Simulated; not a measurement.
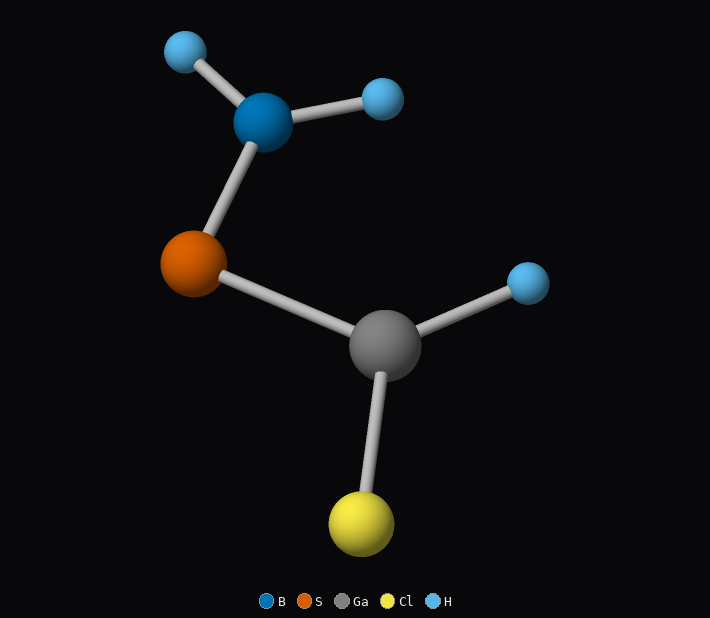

The picture shows the input geometry.

Input:

```yaml
crystal:
  periodic: [false, false, false]
  atoms:
    - {symbol: B, position_ang: [-0.699051, 1.388993, 0.445337]}
    - {symbol: S, position_ang: [-1.324094, -0.224493, 0.019196]}
    - {symbol: Ga, position_ang: [0.608501, -1.216222, -0.389916]}
    - {symbol: Cl, position_ang: [0.453144, -3.268882, -0.970613]}
    - {symbol: H, position_ang: [0.470834, 1.630190, 0.440206]}
    - {symbol: H, position_ang: [-1.503353, 2.219564, 0.736793]}
    - {symbol: H, position_ang: [1.994008, -0.529149, -0.281003]}
basis:
  gaussian: {orbitals: def2-SVP}
hamiltonian: {xc: {name: revPBE}}
md: {timestep: 2 fs, n_steps: 20, ensemble: nvt_nose_hoover, temperature: 500, initial_velocities: maxwell_boltzmann, seed: 543}
```

Command:

```sh
dft run in.yaml --threads 2 --pin off --events-out ev --progress --plain --max-ram 4352MiB
```

Output (its end):

```
mean field -76440.67675469 eV, -2809.1430573831 hartree, gradient 8.6e-5 eV, S^2 0.000000; 1 other end points of the search recorded, 0 dependent functions left out
the calculation of the forces begins
reference -76440.67680224 eV, -2809.1430591305 hartree; 36, 36 occupied and 61, 61 virtual orbitals, 1083 factors
md step    20: t =    40.00 fs  T =   352.3 K  F+E_penalty+E_count = -76440.67675469 eV  E_kin = 0.227679 eV  conserved = -76440.46001900 eV  (27 SCF iters)
Total energy: -76440.67680224 eV, -2809.1430591305 hartree
Atom 0 at    -0.694221     1.378300     0.196830 Å, force    -0.245106    -0.573852     0.419321 eV/Å
Atom 1 at    -1.397166    -0.248750     0.089357 Å, force     0.434097    -0.587302    -0.291520 eV/Å
Atom 2 at     0.664099    -1.198174    -0.334201 Å, force    -0.616271    -0.432500    -0.045784 eV/Å
Atom 3 at     0.404287    -3.279042    -1.056577 Å, force     0.229679     0.473626     0.154919 eV/Å
Atom 4 at     0.468974     1.516608     0.211545 Å, force     1.119113     0.300383    -0.207341 eV/Å
Atom 5 at    -1.414772     2.266507     0.428066 Å, force    -0.772600     0.978069     0.031632 eV/Å
Atom 6 at     2.052143    -0.467387    -0.140636 Å, force    -0.148912    -0.158425    -0.061226 eV/Å
Dipole moment:     0.257616     0.212504     0.064461 e Å
```

The calculation finished and met its thresholds.

The run behind this (7 atoms in its input) took 34 s of wall time on 2 threads of Arm Neoverse V1. The host was shared with other jobs. The program was a development build.
